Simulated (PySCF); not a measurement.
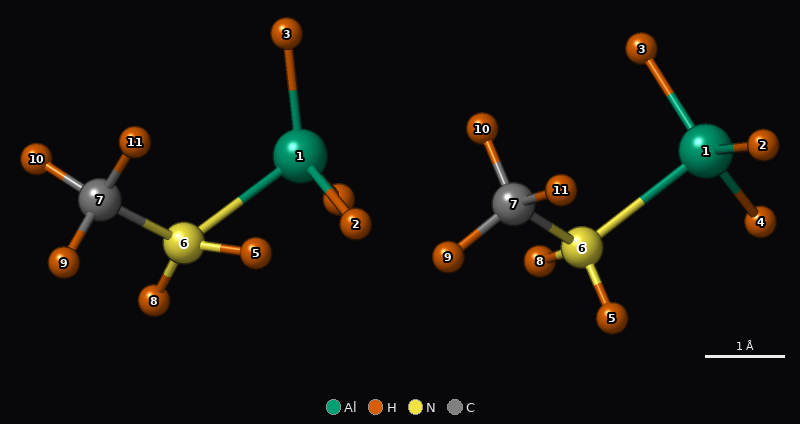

Two geometries of CH$_{8}$AlN (started from a transition state, displaced along its imaginary mode), drawn at one scale. One is the start of a relaxation, the other its converged end. Style: ball-and-stick. Shown at a tilt.

Level of theory: RKS PBE0-D4/def2-TZVP, density fitting (PySCF 2.14.0). 

> Which of the two is the end point?

The right one is the relaxed one. After 39 geometry steps the energy has fallen by 1.000 eV. H2 moves most after the best rigid fit: 1.05 Å. Largest moves by element: H 1.05 Å, C 0.22 Å, Al 0.17 Å, N 0.10 Å. Some distances before and after: Al1–H2 1.697 → 1.606 Å, Al1–N6 1.973 → 2.047 Å, Al1–H4 1.572 → 1.605 Å, H5–N6 1.038 → 1.016 Å. Among the angles between lasting bonds that change: Al1–N6–H5 65.2° → 107.8°, H2–Al1–N6 75.7° → 99.3°, H5–N6–H8 120.8° → 106.3°. Cost: 10 min on 4 threads of Arm Neoverse V1, with other jobs on the host.
